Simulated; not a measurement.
# Geometry relaxation of LiPdCl3 (part 1 of 2)

System: LiPdCl3 (P-1, 10 atoms in the cell).
Method: DFT, r2SCAN+rVV10, plane waves, PAW, no spin polarisation.

The structure was built on a prototype by a generator; it need not be a known phase. The geometry comes from this level: PBEsol.

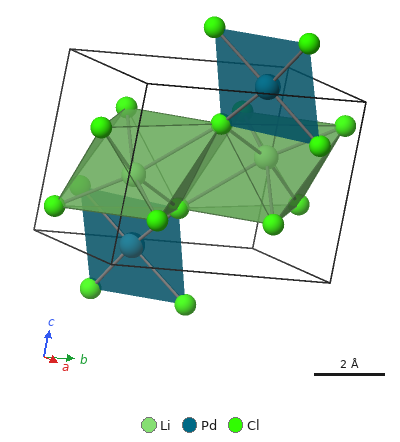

The starting structure (polyhedral view of the cell of the calculation, set on other vectors, seen slightly off an axis; polyhedra are completed across the faces of the cell). An atom can appear more than once, as a periodic image.

**Input**
```yaml
crystal:
  lattice:
    - [7.1682853207, -0.1360949932, 0.8110260066]
    - [-3.6251825438, 5.1748989753, -0.5971134356]
    - [-2.7388619936, -1.8106930135, 5.5492335034]
  atoms:
    - { symbol: Li, position: [0.6933838346, 0.8302350075, 0.5474577127] }
    - { symbol: Li, position: [0.3066152838, 0.1697640064, 0.4525440546] }
    - { symbol: Pd, position: [0.6664088559, 0.3375709765, 0.0131129119] }
    - { symbol: Pd, position: [0.3335912297, 0.6624294782, 0.9868871313] }
    - { symbol: Cl, position: [0.8626852128, 0.7469006072, 0.2809306987] }
    - { symbol: Cl, position: [0.4594289609, 0.9164693971, 0.7452042139] }
    - { symbol: Cl, position: [0.7611321101, 0.5445484588, 0.7446512649] }
    - { symbol: Cl, position: [0.2388674581, 0.4554507774, 0.2553480462] }
    - { symbol: Cl, position: [0.5405704966, 0.0835309198, 0.2547954005] }
    - { symbol: Cl, position: [0.1373145575, 0.2530993711, 0.7190695653] }
kpoints:
  mp_grid: { grid: [4, 6, 4] }
hamiltonian:
  xc: r2scan
  dispersion: rvv10
scf:
  occupations: { method: fermi_dirac, width: 0.03 }
relax:
  f_tol: 0.01
  cell: {}
  max_steps: 120
```

Run on 4 threads of Arm Neoverse V2, 24 GiB of memory available, shared host.

Run as:
```bash
dft run input.yaml --threads 4 --pin off --max-ram 4608MiB --backend cpu --events-out ev --progress --plain --runs-dir out
```

**The program's output**
```
Warning: the atoms were moved onto the symmetric positions of the space group found under crystal.symmetry.tolerance 1.0e-5 (fractional; no operation is sought that the atoms, as they stand in a round, miss by more than twice it, and no atom is moved by as much as it), and the run uses the moved positions. Before a round's move an operation carried an atom to 1.22e-5 Å from where it should land, the largest such distance. Atom 0 (counting from 0) moved farthest, by 7.39e-6 Å; the longest move in fractions of the cell, of whichever atom, is 0.11 of the tolerance, in 1 round. To run the atoms as typed, lower crystal.symmetry.tolerance until the operations that they miss are no longer found, or set crystal.symmetry.detect: false (a key that needs symmetry detection or time reversal refuses this as the deck is read). The positions used, in the order of the run's atom list: position: [0.6933842754, 0.83023550055, 0.5474568290499999]; position: [0.30661572460000003, 0.16976449945, 0.45254317094999996]; position: [0.6664088131, 0.33757074915, 0.013112890299999914]; position: [0.3335911869, 0.66242925085, 0.9868871096999999]; position: [0.8626853276500001, 0.74690061805, 0.28093056669999994]; position: [0.45942923215000003, 0.91646923865, 0.7452044067]; position: [0.761132326, 0.5445488407000001, 0.74465160935]; position: [0.238867674, 0.4554511593, 0.2553483906499999]; position: [0.54057076785, 0.08353076135000002, 0.2547955932999999]; position: [0.13731467235, 0.25309938195000004, 0.7190694333];
Engine: dft, aarch64-unknown-linux-gnu
Pseudopotentials: kind: paw
Pseudopotential: Li, paw, valence charge 3, recommended cutoff 500 eV (meta_gga), Li.paw
Pseudopotential: Pd, paw, valence charge 18, recommended cutoff 500 eV (meta_gga), Pd.paw
Pseudopotential: Cl, paw, valence charge 7, recommended cutoff 500 eV (meta_gga), Cl.paw
Functional definition: r2SCAN+rVV10
  parameter k0 = 0.174
  parameter k1 = 0.065
  parameter a1 = 4.9479
  exchange = r2scan_x(k0 = k0, k1 = k1, a1 = a1)
  correlation = r2scan_c + rvv10(11.95, 0.0093)
Crystal: 10 atoms, lattice volume = 211.958 Å³
Basis set: ecut = 500 eV, 5391 PW (Γ), exchange–correlation on 240×216×216 points (64 copies of the dense FFT grid, shifted against one another)
Bands: 52, of which v1, the nominal top of the filled ones, is band 42 counted from 1 (41 counted from 0)
Symmetry: 2 space group operations
Space group: P-1 (ITA 2), of the structure as read, at distance tolerance 6.0e-5 Å
k-points: 52 of 96
Non-local potential: Li, projectors of the file, l = 0: 3, l = 1: 2, l = 2: 1
Non-local potential: Pd, projectors of the file, l = 0: 2, l = 1: 2, l = 2: 2, l = 3: 1
Non-local potential: Cl, projectors of the file, l = 0: 2, l = 1: 2, l = 2: 2
PAW form: soft (Blöchl's): semilocal exchange-correlation on the pseudo side does not see the compensation charge
rVV10 density: all electrons in the spheres
PAW frozen core: Pd, regenerated for the run's functional (the file was generated under x = pbe(κ = 0.804, μ = 0.2195149727645171), c = pbe(β = 0.06672455060314922))
PAW frozen core: Cl, regenerated for the run's functional (the file was generated under x = pbe(κ = 0.804, μ = 0.2195149727645171), c = pbe(β = 0.06672455060314922))
PAW one-centre angular grid: Li, 302 points (default); XC on 327 of its mesh's 2665 points in the sphere
PAW one-centre angular grid: Pd, 590 points (default); XC on 160 Gauss nodes
PAW one-centre angular grid: Cl, 302 points (default); XC on 160 Gauss nodes
Initial density: superposition of atomic densities (neutral atoms: chi_scale 0, normalization atom), corrected by the library's trained network
Initial wavefunctions: pseudopotential atomic-orbital guess
Functional: x = r2scan, c = r2scan + rvv10(b = 11.95, C = 0.0093); τ floored in thin density (d = 2e-4 eV/Å³)
SCF iter   1: F=—  HF=-20886.854855 eV  |F-HF|=—  |Δ(HF+E_count)|=         —  Δρ=7.24e-3  dr2=4.67e-2  dr2_τ=1.46e-1  ethr=1.77e-3  ⟨swp⟩=7.6  Hψ=11880  notcnv=0  defer=28
preconditioner: auto → Resta (q_TF=auto, 2.338 Å⁻¹)  ε∞=4.2  [insulator: Δε(μ)=1.401 eV  Ē_g=11.448 eV  σ=0.030 eV  W_gap=1.00  n_scr=48 (ndim 8)  ℏωp=20.4 eV  f_vac=0.078  D(μ)=0.00/eV (n_scr^D=0)  ε∞_Penn≈4.2]
SCF iter   2: F=—  HF=-20886.933998 eV  |F-HF|=—  |Δ(HF+E_count)|=   7.91e-2  Δρ=3.90e-3  dr2=1.14e-2  dr2_τ=1.00e-3  ethr=5.56e-5  ⟨swp⟩=2.3  Hψ=4940  notcnv=0  defer=175
SCF iter   3: F=—  HF=-20886.934819 eV  |F-HF|=—  |Δ(HF+E_count)|=   8.21e-4  Δρ=1.46e-3  dr2=4.44e-3  dr2_τ=5.19e-4  ethr=1.36e-5  ⟨swp⟩=2.0  Hψ=5056  notcnv=0  defer=123
automatic band count: iteration 3 solves 51 bands in place of 52: the levels show a gap, and the empty bands left out lie too high to hold charge; the band table lists the bands solved (type scf.n_extra_bands for more)
SCF iter   4: F=—  HF=-20886.934165 eV  |F-HF|=—  |Δ(HF+E_count)|=   6.54e-4  Δρ=3.84e-4  dr2=3.09e-4  dr2_τ=1.60e-5  ethr=5.29e-6  ⟨swp⟩=2.9  Hψ=4667  notcnv=0  defer=123
SCF iter   5: F=—  HF=-20886.934197 eV  |F-HF|=—  |Δ(HF+E_count)|=   3.22e-5  Δρ=1.11e-4  dr2=3.08e-5  dr2_τ=7.57e-6  ethr=3.68e-7  ⟨swp⟩=2.0  Hψ=4161  notcnv=0  defer=123
SCF iter   6: F=—  HF=-20886.934081 eV  |F-HF|=—  |Δ(HF+E_count)|=   1.16e-4  Δρ=4.34e-5  dr2=4.61e-6  dr2_τ=1.31e-7  ethr=3.66e-8  ⟨swp⟩=2.6  Hψ=4100  notcnv=0  defer=123
SCF iter   7: F=—  HF=-20886.934082 eV  |F-HF|=—  |Δ(HF+E_count)|=   4.86e-7  Δρ=1.11e-5  dr2=4.30e-7  dr2_τ=4.54e-8  ethr=5.49e-9  ⟨swp⟩=2.3  Hψ=4138  notcnv=0  defer=123
SCF iter   8: F=-20886.934082 eV  HF=-20886.934082 eV  |F-HF|=1.20e-9  |Δ(HF+E_count)|=   2.58e-8  Δρ=3.18e-6  dr2=3.08e-8  dr2_τ=2.25e-9  ethr=1.19e-10  ⟨swp⟩=4.0  Hψ=8892  notcnv=0
SCF 1 converged in 8 iterations: F = -20886.934082 eV  dr2 = 3.08e-8
  greatest PAW one-centre occupation: 1.003 electrons in one spin orbital (limit 2), on the Pd atom at site 3 (counted from 0), in its partial waves of l = 0
relax step   1: F+E_penalty+E_count = -20886.93408176 eV  Δ(F+E_penalty+E_count) = +0.000e0 eV  max|allowed force component| = 2.803e-1 eV/Å  Δτ_max = 0.0000 Å  P = +0.899 GPa  Ω = 211.958 Å³  (8 SCF iters, dr2 threshold 1.00e-7 eV, accepted)
Crystal: 10 atoms, lattice volume = 210.171 Å³
Basis set: ecut = 500 eV, 5329 PW (Γ), exchange–correlation on 240×216×216 points (64 copies of the dense FFT grid, shifted against one another)
rVV10 density: all electrons in the spheres
Initial density: handed on by an earlier stage of this run
Initial wavefunctions: those handed on with the density
iter 1 solved again at ethr=2.47e-5 eV; its pass at ethr=3.10e-3 eV (dr2=2.07e-2 eV) is discarded
SCF iter   1: F=—  HF=-20886.883913 eV  |F-HF|=—  |Δ(HF+E_count)|=         —  Δρ=4.81e-3  dr2=2.19e-2  dr2_τ=1.75e-1  ethr=2.47e-5  ⟨swp⟩=3.7  Hψ=13557  notcnv=0
automatic band count: iteration 1 solves 49 bands in place of 52: the levels show a gap, and the empty bands left out lie too high to hold charge; the band table lists the bands solved (type scf.n_extra_bands for more)
preconditioner: auto → Resta (q_TF=auto, 2.342 Å⁻¹)  ε∞=4.8  [insulator: Δε(μ)=1.267 eV  Ē_g=10.519 eV  σ=0.030 eV  W_gap=1.00  n_scr=48 (ndim 8)  ℏωp=20.5 eV  f_vac=0.065  D(μ)=0.00/eV (n_scr^D=0)  ε∞_Penn≈4.8]
SCF iter   2: F=—  HF=-20886.972858 eV  |F-HF|=—  |Δ(HF+E_count)|=   8.89e-2  Δρ=2.46e-3  dr2=4.70e-3  dr2_τ=7.68e-4  ethr=2.47e-5  ⟨swp⟩=3.1  Hψ=5357  notcnv=0
SCF iter   3: F=—  HF=-20886.973452 eV  |F-HF|=—  |Δ(HF+E_count)|=   5.94e-4  Δρ=1.24e-3  dr2=8.95e-4  dr2_τ=1.36e-4  ethr=5.60e-6  ⟨swp⟩=3.0  Hψ=4834  notcnv=0
SCF iter   4: F=—  HF=-20886.973758 eV  |F-HF|=—  |Δ(HF+E_count)|=   3.06e-4  Δρ=1.89e-4  dr2=4.43e-5  dr2_τ=5.93e-6  ethr=1.07e-6  ⟨swp⟩=3.0  Hψ=4876  notcnv=0
SCF iter   5: F=—  HF=-20886.973789 eV  |F-HF|=—  |Δ(HF+E_count)|=   3.11e-5  Δρ=5.38e-5  dr2=6.93e-6  dr2_τ=3.11e-7  ethr=5.27e-8  ⟨swp⟩=2.9  Hψ=4720  notcnv=0
SCF iter   6: F=-20886.973792 eV  HF=-20886.973792 eV  |F-HF|=1.32e-7  |Δ(HF+E_count)|=   3.15e-6  Δρ=1.49e-5  dr2=5.53e-7  dr2_τ=3.41e-8  ethr=1.19e-9  ⟨swp⟩=3.0  Hψ=10786  notcnv=0
SCF 2 converged in 6 iterations: F = -20886.973792 eV  dr2 = 5.53e-7
relax step   2: F+E_penalty+E_count = -20886.97379244 eV  Δ(F+E_penalty+E_count) = -3.971e-2 eV  max|allowed force component| = 1.165e-1 eV/Å  Δτ_max = 0.0493 Å  P = +0.166 GPa  Ω = 210.171 Å³  energy of the carried Pulay correction = +5.861e-4 eV  (6 SCF iters, dr2 threshold 1.00e-6 eV, accepted)
Crystal: 10 atoms, lattice volume = 208.146 Å³
Basis set: ecut = 500 eV, 5263 PW (Γ), exchange–correlation on 240×216×216 points (64 copies of the dense FFT grid, shifted against one another)
rVV10 density: all electrons in the spheres
iter 1 solved again at ethr=7.89e-6 eV; its pass at ethr=3.10e-3 eV (dr2=6.63e-3 eV) is discarded
SCF iter   1: F=—  HF=-20886.941448 eV  |F-HF|=—  |Δ(HF+E_count)|=         —  Δρ=3.29e-3  dr2=6.51e-3  dr2_τ=7.77e-2  ethr=7.89e-6  ⟨swp⟩=2.2  Hψ=13939  notcnv=0
automatic band count: iteration 1 solves 49 bands in place of 52: the levels show a gap, and the empty bands left out lie too high to hold charge; the band table lists the bands solved (type scf.n_extra_bands for more)
preconditioner: auto → Resta (q_TF=auto, 2.345 Å⁻¹)  ε∞=4.8  [insulator: Δε(μ)=1.172 eV  Ē_g=10.506 eV  σ=0.030 eV  W_gap=1.00  n_scr=48 (ndim 8)  ℏωp=20.6 eV  f_vac=0.059  D(μ)=0.00/eV (n_scr^D=0)  ε∞_Penn≈4.8]
SCF iter   2: F=—  HF=-20886.979019 eV  |F-HF|=—  |Δ(HF+E_count)|=   3.76e-2  Δρ=1.60e-3  dr2=1.46e-3  dr2_τ=1.34e-4  ethr=7.75e-6  ⟨swp⟩=3.0  Hψ=5280  notcnv=0
SCF iter   3: F=—  HF=-20886.979559 eV  |F-HF|=—  |Δ(HF+E_count)|=   5.41e-4  Δρ=4.58e-4  dr2=2.42e-4  dr2_τ=2.63e-5  ethr=1.74e-6  ⟨swp⟩=2.0  Hψ=3837  notcnv=0
SCF iter   4: F=—  HF=-20886.979504 eV  |F-HF|=—  |Δ(HF+E_count)|=   5.55e-5  Δρ=1.89e-4  dr2=7.93e-5  dr2_τ=1.03e-5  ethr=2.88e-7  ⟨swp⟩=2.0  Hψ=4628  notcnv=0
SCF iter   5: F=—  HF=-20886.979496 eV  |F-HF|=—  |Δ(HF+E_count)|=   8.13e-6  Δρ=4.74e-5  dr2=6.78e-6  dr2_τ=3.09e-7  ethr=9.44e-8  ⟨swp⟩=3.0  Hψ=4678  notcnv=0
SCF iter   6: F=-20886.979497 eV  HF=-20886.979497 eV  |F-HF|=2.01e-8  |Δ(HF+E_count)|=   8.05e-7  Δρ=1.64e-5  dr2=7.07e-7  dr2_τ=3.01e-8  ethr=1.01e-9  ⟨swp⟩=2.8  Hψ=9539  notcnv=0
SCF 3 converged in 6 iterations: F = -20886.979497 eV  dr2 = 7.07e-7
relax step   3: F+E_penalty+E_count = -20886.97949651 eV  Δ(F+E_penalty+E_count) = -5.704e-3 eV  max|allowed force component| = 3.918e-2 eV/Å  Δτ_max = 0.0267 Å  P = -0.051 GPa  Ω = 208.146 Å³  energy of the carried Pulay correction = +1.256e-3 eV  (6 SCF iters, dr2 threshold 8.48e-7 eV, accepted)
Crystal: 10 atoms, lattice volume = 208.416 Å³
Basis set: ecut = 500 eV, 5277 PW (Γ), exchange–correlation on 240×216×216 points (64 copies of the dense FFT grid, shifted against one another)
rVV10 density: all electrons in the spheres
iter 1 solved again at ethr=1.11e-6 eV; its pass at ethr=3.10e-3 eV (dr2=9.36e-4 eV) is discarded
SCF iter   1: F=—  HF=-20886.976274 eV  |F-HF|=—  |Δ(HF+E_count)|=         —  Δρ=1.06e-3  dr2=8.29e-4  dr2_τ=8.20e-3  ethr=1.11e-6  ⟨swp⟩=2.0  Hψ=11703  notcnv=0
automatic band count: iteration 1 solves 49 bands in place of 52: the levels show a gap, and the empty bands left out lie too high to hold charge; the band table lists the bands solved (type scf.n_extra_bands for more)
preconditioner: auto → Resta (q_TF=auto, 2.345 Å⁻¹)  ε∞=4.8  [insulator: Δε(μ)=1.160 eV  Ē_g=10.508 eV  σ=0.030 eV  W_gap=1.00  n_scr=48 (ndim 8)  ℏωp=20.6 eV  f_vac=0.060  D(μ)=0.00/eV (n_scr^D=0)  ε∞_Penn≈4.8]
SCF iter   2: F=—  HF=-20886.980723 eV  |F-HF|=—  |Δ(HF+E_count)|=   4.45e-3  Δρ=5.16e-4  dr2=1.65e-4  dr2_τ=1.79e-5  ethr=9.87e-7  ⟨swp⟩=2.0  Hψ=5096  notcnv=0
SCF iter   3: F=—  HF=-20886.980793 eV  |F-HF|=—  |Δ(HF+E_count)|=   7.01e-5  Δρ=1.75e-4  dr2=2.85e-5  dr2_τ=4.52e-6  ethr=1.96e-7  ⟨swp⟩=2.5  Hψ=4111  notcnv=0
SCF iter   4: F=—  HF=-20886.980700 eV  |F-HF|=—  |Δ(HF+E_count)|=   9.29e-5  Δρ=5.49e-5  dr2=5.96e-6  dr2_τ=7.39e-7  ethr=3.40e-8  ⟨swp⟩=2.7  Hψ=4384  notcnv=0
SCF iter   5: F=—  HF=-20886.980700 eV  |F-HF|=—  |Δ(HF+E_count)|=   1.37e-8  Δρ=1.40e-5  dr2=4.63e-7  dr2_τ=3.41e-8  ethr=7.10e-9  ⟨swp⟩=2.8  Hψ=4542  notcnv=0
SCF iter   6: F=-20886.980700 eV  HF=-20886.980700 eV  |F-HF|=1.75e-8  |Δ(HF+E_count)|=   1.65e-7  Δρ=4.93e-6  dr2=5.17e-8  dr2_τ=2.48e-9  ethr=1.14e-10  ⟨swp⟩=4.0  Hψ=8763  notcnv=0
SCF 4 converged in 6 iterations: F = -20886.980700 eV  dr2 = 5.17e-8
relax step   4: F+E_penalty+E_count = -20886.98070006 eV  Δ(F+E_penalty+E_count) = -1.204e-3 eV  max|allowed force component| = 1.251e-2 eV/Å  Δτ_max = 0.0099 Å  P = -0.029 GPa  Ω = 208.416 Å³  energy of the carried Pulay correction = +1.166e-3 eV  (6 SCF iters, dr2 threshold 9.59e-8 eV, accepted)
Crystal: 10 atoms, lattice volume = 208.253 Å³
Basis set: ecut = 500 eV, 5283 PW (Γ), exchange–correlation on 240×216×216 points (64 copies of the dense FFT grid, shifted against one another)
rVV10 density: all electrons in the spheres
iter 1 solved again at ethr=5.52e-6 eV; its pass at ethr=3.10e-3 eV (dr2=4.64e-3 eV) is discarded
SCF iter   1: F=—  HF=-20886.970673 eV  |F-HF|=—  |Δ(HF+E_count)|=         —  Δρ=2.19e-3  dr2=4.68e-3  dr2_τ=2.11e-2  ethr=5.52e-6  ⟨swp⟩=3.0  Hψ=13951  notcnv=0
automatic band count: iteration 1 solves 49 bands in place of 52: the levels show a gap, and the empty bands left out lie too high to hold charge; the band table lists the bands solved (type scf.n_extra_bands for more)
preconditioner: auto → Resta (q_TF=auto, 2.345 Å⁻¹)  ε∞=4.8  [insulator: Δε(μ)=1.164 eV  Ē_g=10.506 eV  σ=0.030 eV  W_gap=1.00  n_scr=46 (ndim 8)  ℏωp=20.6 eV  f_vac=0.059  D(μ)=0.00/eV (n_scr^D=0)  ε∞_Penn≈4.8]
SCF iter   2: F=—  HF=-20886.981419 eV  |F-HF|=—  |Δ(HF+E_count)|=   1.07e-2  Δρ=9.75e-4  dr2=9.13e-4  dr2_τ=9.47e-5  ethr=5.52e-6  ⟨swp⟩=2.0  Hψ=4940  notcnv=0
SCF iter   3: F=—  HF=-20886.981553 eV  |F-HF|=—  |Δ(HF+E_count)|=   1.33e-4  Δρ=2.66e-4  dr2=1.30e-4  dr2_τ=1.22e-5  ethr=1.09e-6  ⟨swp⟩=2.0  Hψ=3783  notcnv=0
SCF iter   4: F=—  HF=-20886.981575 eV  |F-HF|=—  |Δ(HF+E_count)|=   2.28e-5  Δρ=1.18e-4  dr2=3.42e-5  dr2_τ=3.19e-6  ethr=1.55e-7  ⟨swp⟩=2.6  Hψ=4312  notcnv=0
SCF iter   5: F=—  HF=-20886.981567 eV  |F-HF|=—  |Δ(HF+E_count)|=   8.54e-6  Δρ=3.47e-5  dr2=2.83e-6  dr2_τ=1.97e-7  ethr=4.07e-8  ⟨swp⟩=2.9  Hψ=4501  notcnv=0
SCF iter   6: F=—  HF=-20886.981459 eV  |F-HF|=—  |Δ(HF+E_count)|=   1.08e-4  Δρ=1.01e-5  dr2=2.14e-7  dr2_τ=1.20e-8  ethr=3.37e-9  ⟨swp⟩=2.6  Hψ=4310  notcnv=0
SCF iter   7: F=-20886.981459 eV  HF=-20886.981459 eV  |F-HF|=3.16e-9  |Δ(HF+E_count)|=   1.22e-7  Δρ=1.80e-6  dr2=9.22e-9  dr2_τ=4.87e-10  ethr=3.50e-11  ⟨swp⟩=4.0  Hψ=8788  notcnv=0
SCF 5 converged in 7 iterations: F = -20886.981459 eV  dr2 = 9.22e-9
relax step   5: F+E_penalty+E_count = -20886.98145939 eV  Δ(F+E_penalty+E_count) = -7.593e-4 eV  max|allowed force component| = 3.965e-2 eV/Å  Δτ_max = 0.0219 Å  P = -0.022 GPa  Ω = 208.253 Å³  energy of the carried Pulay correction = +1.221e-3 eV  (7 SCF iters, dr2 threshold 2.94e-8 eV, accepted)
Crystal: 10 atoms, lattice volume = 208.192 Å³
Basis set: ecut = 500 eV, 5287 PW (Γ), exchange–correlation on 240×216×216 points (64 copies of the dense FFT grid, shifted against one another)
rVV10 density: all electrons in the spheres
iter 1 solved again at ethr=8.12e-7 eV; its pass at ethr=3.10e-3 eV (dr2=6.82e-4 eV) is discarded
```

The r2SCAN+rVV10 relaxation behind this (10 atoms in its input) took 2.3 min of wall time on 4 threads of Arm Neoverse V2. The machine was shared with other jobs. The program was a development build.
